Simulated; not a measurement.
# Pair distributions of amorphous 65HfO₂–35Lu₂O₃ (mol %)

Amorphous 65HfO₂–35Lu₂O₃ (mol %) at 10.13 g/cm³. 63 atoms were held at 5000 K as a melt, then quenched to 300 K at 10 K/ps, with the pair potential of Pedone and co-workers (2006); then Lu took the place of Er and Hf took the place of Zr. After that cell and atoms were relaxed with LDA, which took the density from 9.09 to 10.13 g/cm³. g(r) compares the number of pairs at each distance with that of a uniform spread of atoms, here smoothed by 0.07 Å.

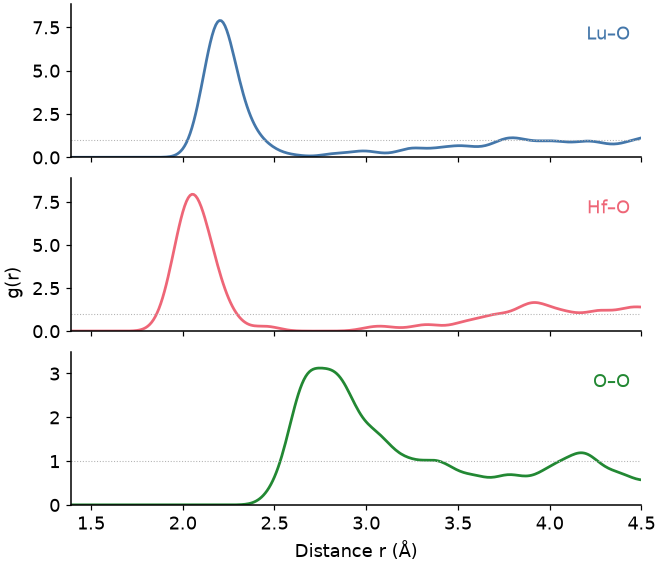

## Read from the plot

1. Which pair of atoms stands closest, and where is its first peak?
2. How many O neighbours has a Lu atom, and does the number depend on a cutoff?

## Answers

1. Hf–O, at 2.05 Å.
2. The Lu–O bonds average 2.24 Å, with a spread of 0.09 Å. Any cutoff between 2.61 and 2.81 Å counts the same neighbours: 6.42 for each Lu atom on average.

Unless a measurement is named, the values are calculated.

Cost of the run (cell relaxation, LDA, Lu12Hf11O40, 63 atoms, k-mesh 1×1×1, cutoff 420 eV): 5.1 min of wall time on 4 threads of Arm Neoverse V2, shared host.
